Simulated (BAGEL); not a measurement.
**AlH3Cl− (SMILES [AlH3-][Cl]) at HF/cc-pVTZ (density fitting with qzvpp-jkfit)**

Aim: the vertical ionisation energy of AlH3Cl− at HF/cc-pVTZ (density fitting with qzvpp-jkfit), from 2 runs. 

The calculation is run with BAGEL 1.2.2.

1 further run of the same task is left out (it didn't finish).

**1. Starting point**

The species is AlH3Cl− (5 atoms), meant as a singlet with charge -1. SMILES: `[AlH3-][Cl]`. The shape comes from GFN2-xTB, which is rough for such elements, and wasn't checked as a minimum.

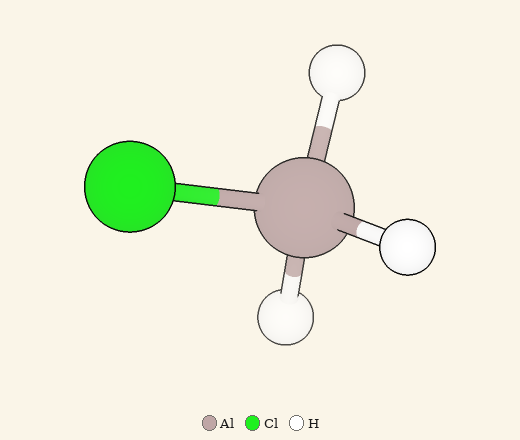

The structure, seen from a chosen angle (aluminium light grey, chlorine green, hydrogen white).

**2. The energy at HF/cc-pVTZ (density fitting with qzvpp-jkfit)**

File hf.json:

```json
{ "bagel": [

{
  "title": "molecule",
  "basis": "cc-pvtz.json",
  "df_basis": "qzvpp-jkfit",
  "angstrom": "true",
  "geometry": [
    { "atom": "Al", "xyz": [    0.109160,   -0.000440,   -0.082500 ] },
    { "atom": "Cl", "xyz": [   -1.562720,   -0.002110,    1.184250 ] },
    { "atom": "H", "xyz": [    0.226090,    1.478490,   -0.704190 ] },
    { "atom": "H", "xyz": [   -0.160190,   -1.106410,   -1.218300 ] },
    { "atom": "H", "xyz": [    1.387660,   -0.369540,    0.820730 ] }
  ]
},
{
  "title": "hf",
  "charge": -1
},
{
  "title": "print",
  "file": "orbitals.molden",
  "orbitals": "true"
}

]}
```

The basis set cc-pVTZ is read from a file made from the Basis Set Exchange's data (not shown).

Launch:

```bash
BAGEL_NUM_THREADS=1 BAGEL hf.json > hf.out
```

What it wrote:

```text
* using 1 threads per process

  ===============================================================
  ===============================================================

  *** Geometry ***

  { "atom" : "Al", "xyz" : [      0.206283,     -0.000831,     -0.155902 ] },
  { "atom" : "Cl", "xyz" : [     -2.953113,     -0.003987,      2.237908 ] },
  { "atom" : "H", "xyz" : [      0.427248,      2.793941,     -1.330726 ] },
  { "atom" : "H", "xyz" : [     -0.302715,     -2.090812,     -2.302253 ] },
  { "atom" : "H", "xyz" : [      2.622297,     -0.698329,      1.550955 ] },

  Number of auxiliary basis functions:      310

  Since a DF basis is specified, we compute 2- and 3-index integrals:
    o Being stored without compression. Storage requirement is 0.030 GB

  Number of basis functions:      110
  Number of electrons      :       33

    * METHOD: MOLECULE                             0.17

  *** RHF ***

  === Nuclear Repulsion ===
    78.1966897829

      * DIIS with orbital gradients will be used.

  === RHF iteration (cc-pvtz.json) ===
      0       -703.23930693          0.00801631           0.04
      1       -703.28172724          0.00245252           0.04
      2       -703.28538725          0.00069504           0.04
      3       -703.28576014          0.00007926           0.04
      4       -703.28576662          0.00001881           0.04
      5       -703.28576701          0.00000530           0.04
      6       -703.28576703          0.00000112           0.04
      7       -703.28576703          0.00000033           0.04
      8       -703.28576703          0.00000008           0.04
      9       -703.28576703          0.00000002           0.04
     10       -703.28576703          0.00000001           0.04
    * SCF iteration converged.

    * Permanent dipole moment:
           (    0.863781,     0.003143,    -0.655233) a.u.

    * METHOD: HF                                   0.56

    * METHOD: PRINT                                0.05

  ===============================================================
```

Run time: 1 s. Hardware: 1 thread of AMD EPYC 7B13 (Zen 3), shared host; peak memory 0.094 GiB.

**3. Doublet neutral AlH3Cl**

File input.json:

```json
{ "bagel": [

{
  "title": "molecule",
  "basis": "cc-pvtz.json",
  "df_basis": "qzvpp-jkfit",
  "angstrom": true,
  "geometry": [
    { "atom": "Al", "xyz": [       0.109160,      -0.000440,      -0.082500 ] },
    { "atom": "Cl", "xyz": [      -1.562720,      -0.002110,       1.184250 ] },
    { "atom": "H", "xyz": [       0.226090,       1.478490,      -0.704190 ] },
    { "atom": "H", "xyz": [      -0.160190,      -1.106410,      -1.218300 ] },
    { "atom": "H", "xyz": [       1.387660,      -0.369540,       0.820730 ] }
  ]
},

{ "title": "uhf", "nopen": 1 },

{ "title": "print", "file": "orbitals.molden", "orbitals": true }

]}
```

The basis set cc-pVTZ is read from a file made from the Basis Set Exchange's data (not shown).

Launch:

```bash
BAGEL_NUM_THREADS=1 BAGEL input.json > input.out
```

What it wrote:

```text
* using 1 threads per process

  ===============================================================
  ===============================================================

  *** Geometry ***

  { "atom" : "Al", "xyz" : [      0.206283,     -0.000831,     -0.155902 ] },
  { "atom" : "Cl", "xyz" : [     -2.953113,     -0.003987,      2.237908 ] },
  { "atom" : "H", "xyz" : [      0.427248,      2.793941,     -1.330726 ] },
  { "atom" : "H", "xyz" : [     -0.302715,     -2.090812,     -2.302253 ] },
  { "atom" : "H", "xyz" : [      2.622297,     -0.698329,      1.550955 ] },

  Number of auxiliary basis functions:      310

  Since a DF basis is specified, we compute 2- and 3-index integrals:
    o Being stored without compression. Storage requirement is 0.030 GB

  Number of basis functions:      110
  Number of electrons      :       33

    * METHOD: MOLECULE                             0.13

  *** Open-shell HF ***

  === Nuclear Repulsion ===
    78.1966897829

      * DIIS with orbital gradients will be used.

  === UHF iteration (cc-pvtz.json) ===
      0       -703.06369155          0.01445922           0.07
      1       -703.11161301          0.00514833           0.08
      2       -703.11977823          0.00217780           0.09
      3       -703.12199152          0.00110097           0.09
      4       -703.12343114          0.00074585           0.09
      5       -703.12433012          0.00035882           0.09
      6       -703.12453526          0.00018803           0.09
      7       -703.12460515          0.00017520           0.09
      8       -703.12466453          0.00017338           0.08
      9       -703.12467720          0.00017389           0.08
     10       -703.12465579          0.00017438           0.09
     11       -703.12486085          0.00016451           0.09
     12       -703.12529097          0.00019446           0.09
     13       -703.12520210          0.00010813           0.09
     14       -703.12534722          0.00019264           0.09
     15       -703.12536210          0.00007874           0.09
     16       -703.12538533          0.00004118           0.09
     17       -703.12539103          0.00004457           0.09
     18       -703.12539438          0.00002148           0.09
     19       -703.12539486          0.00000424           0.09
     20       -703.12539491          0.00000155           0.11
     21       -703.12539492          0.00000064           0.08
     22       -703.12539492          0.00000029           0.08
     23       -703.12539492          0.00000013           0.07
     24       -703.12539492          0.00000004           0.08
     25       -703.12539492          0.00000002           0.08
     26       -703.12539492          0.00000001           0.08
    * SCF iteration converged.

    * S^2 (UHF) is 0.7725

    * Permanent dipole moment:
           (   -0.574155,    -1.046172,     0.809308) a.u.

    * METHOD: UHF                                  2.46

    * METHOD: PRINT                                0.05

  ===============================================================
```

It took 2.9 s on 1 thread of AMD EPYC 7B13 (Zen 3), shared host; peak memory 0.097 GiB.

**4. Results**

At HF/cc-pVTZ (density fitting with qzvpp-jkfit):

| quantity | value |
| --- | --- |
| singlet AlH3Cl−: total energy | -703.28577 Eh |
| singlet AlH3Cl−: HOMO energy | -5.47 eV |
| singlet AlH3Cl−: LUMO energy | 7.74 eV |
| singlet AlH3Cl−: HOMO–LUMO gap (to an unbound level, set by the basis) | 13.21 eV |
| doublet neutral AlH3Cl: total energy | -703.12539 Eh |
| doublet neutral AlH3Cl: dipole moment | 3.66 D |
| doublet neutral AlH3Cl: ⟨S²⟩ | 0.772 |
| vertical detachment energy (to the doublet neutral) | 4.364 eV |

Removing an electron at fixed nuclei costs 4.36 eV (421 kJ/mol). The negative HOMO energy of the first species, 5.47 eV, lies 1.10 eV above that difference.
